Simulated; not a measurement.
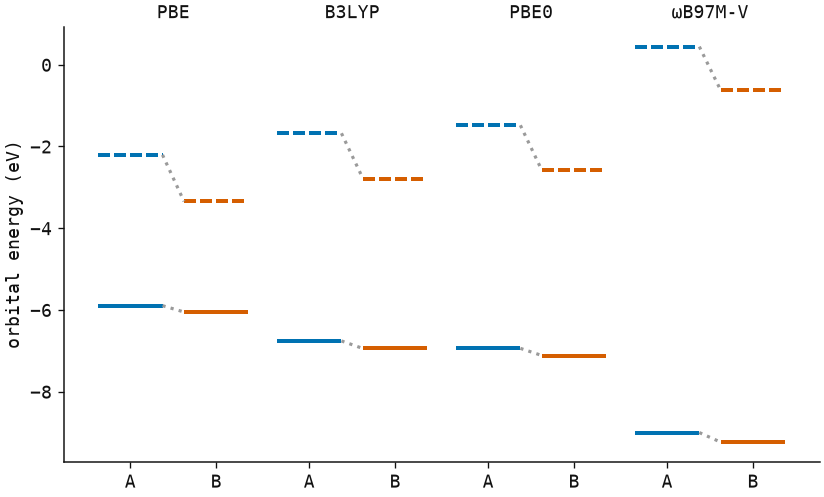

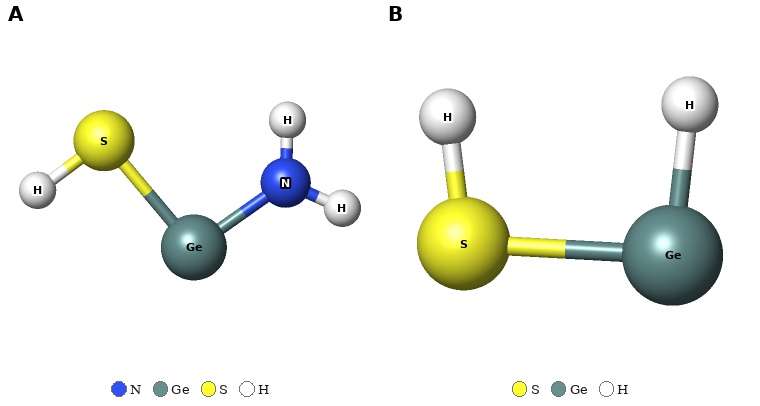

One change: A, GeNH₃S (SMILES [NH2][Ge][SH]), becomes B, GeH₂S (SMILES [SH][GeH]). NH₂ on Ge is replaced by H. HOMO (solid) and LUMO (dashed) computed in def2-TZVPP at PBE0-D4/def2-TZVP geometries, both minima by their frequencies, gas phase. Empty levels above zero depend strongly on the basis.

Q: What does the change do to HOMO and LUMO?

A: PBE: the HOMO falls by 0.15 eV, the LUMO falls by 1.14 eV, and the separation goes from 3.69 to 2.71 eV. B3LYP: the HOMO falls by 0.19 eV, the LUMO falls by 1.11 eV, and the separation goes from 5.08 to 4.16 eV. PBE0: the HOMO falls by 0.18 eV, the LUMO falls by 1.10 eV, and the separation goes from 5.46 to 4.53 eV. ωB97M-V: the HOMO falls by 0.24 eV, the LUMO falls by 1.07 eV, and the separation goes from 9.44 to 8.61 eV.

Q: Do the functionals agree on the effect?

A: They agree on the direction for both levels; the HOMO shift lies between −0.24 and −0.15 eV and the LUMO shift between −1.14 and −1.07 eV, while the separations themselves differ by up to 5.9 eV between functionals.
